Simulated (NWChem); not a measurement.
# GeBH$_{5}$: single-point calculation (part 1 of 2)

GeBH$_{5}$, SMILES [BH2][GeH3], computed with PBE/STO-3G, RKS, dispersion D3(0) (NWChem 7.3.0).

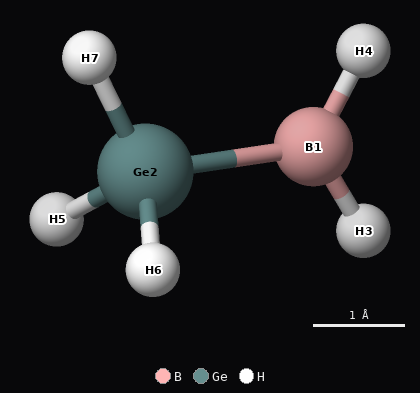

The structure (ball-and-stick view, seen at a tilt; atoms are numbered from 1 in the order of the input). Sticks mark near contacts.

### Input file
```
start mol
title "BGeH5"
memory 2200 mb
charge 0
geometry units bohr noautosym nocenter noautoz
  B  -0.00238105 -2.28673869  0.51897549
  Ge  0.07585361  1.50386295 -0.33423586
  H  -1.99018397 -3.35405600  0.60344624
  H   1.86882575 -3.47632128  0.93566010
  H  -1.15246837  1.94530297 -2.93979024
  H  -1.52795696  2.97803830  1.60103266
  H   2.72827320  2.68985506 -0.38506949
  bqC     -7.912283    -4.625955     0.402417
  bqO     -9.872855    -4.862568     1.181136
end
basis "ao basis" spherical bse
  B library STO-3G
  Ge library STO-3G
  H library STO-3G
  bqC library C STO-3G
  bqO library O STO-3G
end
dft
  xc xpbe96 cpbe96
  mult 1
  disp vdw 3
  grid fine
  convergence energy 1e-08
  iterations 100
  mulliken
  noprint "final vectors analysis"
end
task dft energy
```

Run on 1 thread of Intel Xeon (Granite Rapids), 16 GiB of memory available, shared host.

Run as:
```bash
nwchem mol.nw > mol.out
```

### What the program printed
```
Northwest Computational Chemistry Package (NWChem) 7.3.0
             --------------------------------------------------------

           Job information
           ---------------

    nwchem branch   = 7.3.0
    use scalapack   = T
    input           = mol.nw
    prefix          = mol.
    data base       = ./mol.db
    status          = startup
    nproc           =        1

           Memory information
           ------------------

    heap     =     72089594 doubles =      550.0 Mbytes
    stack    =     72089599 doubles =      550.0 Mbytes
    global   =    144179200 doubles =     1100.0 Mbytes (distinct from heap & stack)
    total    =    288358393 doubles =     2200.0 Mbytes
    verify   = yes
    hardfail = no

           Directory information
           ---------------------

  0 permanent = .
  0 scratch   = .

                                NWChem Input Module
                                -------------------

                                       BGeH5
                                       -----

                             Geometry "geometry" -> ""
                             -------------------------

 Output coordinates in a.u. (scale by  1.000000000 to convert to a.u.)

  No.       Tag          Charge          X              Y              Z
 ---- ---------------- ---------- -------------- -------------- --------------
    1 B                    5.0000    -0.00238105    -2.28673869     0.51897549
    2 Ge                  32.0000     0.07585361     1.50386295    -0.33423586
    3 H                    1.0000    -1.99018397    -3.35405600     0.60344624
    4 H                    1.0000     1.86882575    -3.47632128     0.93566010
    5 H                    1.0000    -1.15246837     1.94530297    -2.93979024
    6 H                    1.0000    -1.52795696     2.97803830     1.60103266
    7 H                    1.0000     2.72827320     2.68985506    -0.38506949
    8 bqC                  0.0000    -7.91228300    -4.62595500     0.40241700
    9 bqO                  0.0000    -9.87285500    -4.86256800     1.18113600

      Atomic Mass
      -----------

      B                 11.009310
      Ge                73.921900
      H                  1.007825

 Effective nuclear repulsion energy (a.u.)      94.8513675436

            Nuclear Dipole moment (a.u.)
            ----------------------------
        X                 Y               Z
 ---------------- ---------------- ----------------
     2.3418999200    37.4727400000    -8.2853908000

            XYZ format geometry
            -------------------
     9
 geometry
 B                    -0.00126000    -1.21009009     0.27463002
 Ge                    0.04014000     0.79581006    -0.17687001
 H                    -1.05316008    -1.77489013     0.31933002
 H                     0.98894007    -1.83959013     0.49513004
 H                    -0.60986004     1.02941007    -1.55567011
 H                    -0.80856006     1.57591012     0.84723006
 H                     1.44374011     1.42341010    -0.20377001
 bqC                  -4.18700015    -2.44795014     0.21294992
 bqO                  -5.22449025    -2.57316036     0.62503030

 ==============================================================================
                                internuclear distances
 ------------------------------------------------------------------------------
       center one      |      center two      | atomic units |       a.u.
 ------------------------------------------------------------------------------
    2 Ge               |   1 B                |     3.88623  |     3.88623
    3 H                |   1 B                |     2.25780  |     2.25780
    4 H                |   1 B                |     2.25614  |     2.25614
    5 H                |   2 Ge               |     2.91420  |     2.91420
    6 H                |   2 Ge               |     2.91387  |     2.91387
    7 H                |   2 Ge               |     2.90594  |     2.90594
    9 bqO              |   8 bqC              |     2.12279  |     2.12279
 ------------------------------------------------------------------------------
                         number of included internuclear distances:          7
 ==============================================================================

 ==============================================================================
                                 internuclear angles
 ------------------------------------------------------------------------------
        center 1       |       center 2       |       center 3       |  degrees
 ------------------------------------------------------------------------------
    2 Ge               |   1 B                |   3 H                |   119.15
    2 Ge               |   1 B                |   4 H                |   122.56
    3 H                |   1 B                |   4 H                |   118.30
    1 B                |   2 Ge               |   5 H                |   109.61
    1 B                |   2 Ge               |   6 H                |   109.67
    1 B                |   2 Ge               |   7 H                |   114.85
    5 H                |   2 Ge               |   6 H                |   106.57
    5 H                |   2 Ge               |   7 H                |   107.89
    6 H                |   2 Ge               |   7 H                |   107.91
 ------------------------------------------------------------------------------
                            number of included internuclear angles:          9
 ==============================================================================

                      Basis "ao basis" -> "" (spherical)
                      -----
  [basis functions not shown]

 Summary of "ao basis" -> "" (spherical)
 ------------------------------------------------------------------------------
       Tag                 Description            Shells   Functions and Types
 ---------------- ------------------------------  ------  ---------------------
 B                           STO-3G                  3        5   2s1p
 Ge                          STO-3G                  8       18   4s3p1d
 H                           STO-3G                  1        1   1s
 bqC                         STO-3G                  3        5   2s1p
 bqO                         STO-3G                  3        5   2s1p

  pbe96 is a nonlocal functional; adding pw91lda local functional.

                                 NWChem DFT Module
                                 -----------------

                                       BGeH5

 Summary of "ao basis" -> "ao basis" (spherical)
 ------------------------------------------------------------------------------
       Tag                 Description            Shells   Functions and Types
 ---------------- ------------------------------  ------  ---------------------
 B                           STO-3G                  3        5   2s1p
 Ge                          STO-3G                  8       18   4s3p1d
 H                           STO-3G                  1        1   1s
 bqC                         STO-3G                  3        5   2s1p
 bqO                         STO-3G                  3        5   2s1p

  Caching 1-el integrals
  itol2e modified to match energy
  convergence criterion.
  tol_rho modified to match energy
  convergence criterion.

            General Information
            -------------------
          SCF calculation type: DFT
          Wavefunction type:  closed shell.
          No. of atoms     :     9
          No. of electrons :    42
           Alpha electrons :    21
            Beta electrons :    21
          Charge           :     0
          Spin multiplicity:     1
          Use of symmetry is: off; symmetry adaption is: off
          Maximum number of iterations: 100
          AO basis - number of functions:    38
                     number of shells:    22
          Convergence on energy requested:  1.00D-08
          Convergence on density requested:  1.00D-05
          Convergence on gradient requested:  5.00D-04

              XC Information
              --------------
          PerdewBurkeErnzerhof Exchange Functional  1.000
            Perdew 1991 LDA Correlation Functional  1.000 local
           PerdewBurkeErnz. Correlation Functional  1.000 non-local

             Grid Information
             ----------------
          Grid used for XC integration:  fine
          Radial quadrature: Mura-Knowles
          Angular quadrature: Lebedev.
          Tag              B.-S. Rad. Rad. Pts. Rad. Cut. Ang. Pts.
          ---              ---------- --------- --------- ---------
          B                   0.85       70          11.0       590
          Ge                  1.25      140          12.0       974
          H                   0.35       60          12.0       590
          bqC                 0.70       70          13.0       590
          bqO                 0.60       70          13.0       590
          Grid pruning is: on
          Number of quadrature shells:   650
          Spatial weights used:  Erf1

          Convergence Information
          -----------------------
          Convergence aids based upon iterative change in
          total energy or number of iterations.
          Levelshifting, if invoked, occurs when the
          HOMO/LUMO gap drops below (HL_TOL):  1.00D-02
          DIIS, if invoked, will attempt to extrapolate
          using up to (NFOCK): 10 stored Fock matrices.

                    Damping( 0%)  Levelshifting(0.5)       DIIS
                  --------------- ------------------- ---------------
          dE  on:    start            ASAP                start
          dE off:    2 iters        100 iters           100 iters
```

The NWChem run behind this (7 atoms in its input) took 12 s on one thread of Intel Xeon 6975P-C (Granite Rapids). The machine was shared with other jobs, which can slow a run.
